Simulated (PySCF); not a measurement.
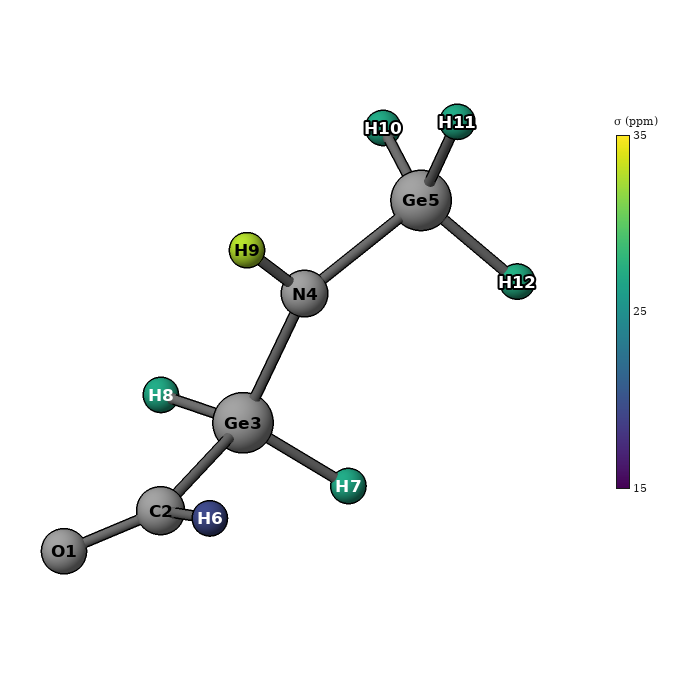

Atoms are coloured by their isotropic NMR shieldings (H only, the others grey). Geometry: an end point of a reaction path computed with GFN2-xTB. Properties computed with GIAO PBE0/pcSseg-1 NMR shielding, non-relativistic, gas phase (PySCF 2.14.0).

List the isotropic NMR shieldings of the H atoms.

```
atom  σ (ppm)
  H6    19.45
  H7    26.93
  H8    27.00
  H9    32.67
 H10    27.00
 H11    27.03
 H12    27.34
```

Run time: the PBE0/pcSseg-1 NMR shielding run behind this (12 atoms in its input) took 16 s of wall time on one thread of AMD EPYC 9R14, with a peak memory of 0.81 GiB. The host was shared with other jobs.
